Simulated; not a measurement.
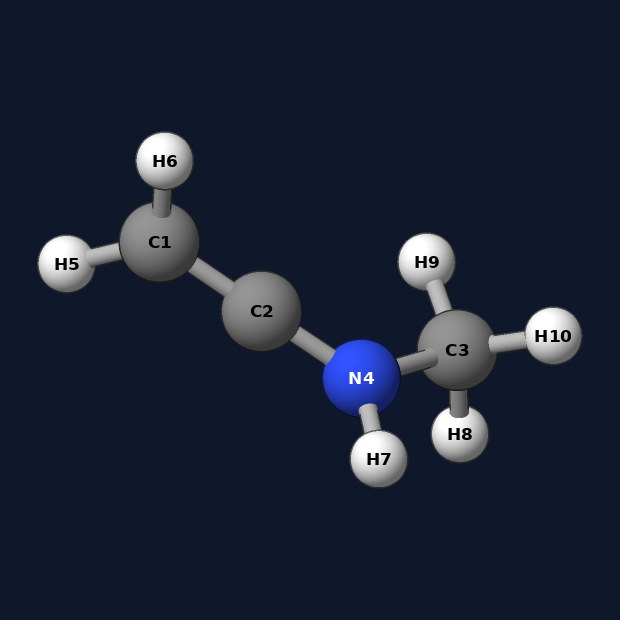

The questions are on Mulliken charges. Charge +1, singlet. The geometry was computed by an optimisation with PBE0-D4/def2-TZVP. No frequency run is at hand to confirm it as a minimum. Properties computed with RKS PBE0-D4/def2-TZVP.

Which atom carries the highest charge (most positive or least negative)?

Answer. H7 (0.31 e).

And the lowest?

Answer. C3 (−0.27 e).

Give the Mulliken charges atom by atom.

```
atom  value (e)
  C1      −0.15
  C2       0.14
  C3      −0.27
  N4      −0.11
  H5       0.24
  H6       0.24
  H7       0.31
  H8       0.20
  H9       0.19
 H10       0.20
```

Mulliken values depend strongly on the basis set and can even reverse the polarity of a bond.

The PBE0-D4/def2-TZVP run behind this (10 atoms in its input) needed 27 s on 2 threads of Arm Neoverse V2. The host was shared, and the program was a development build.
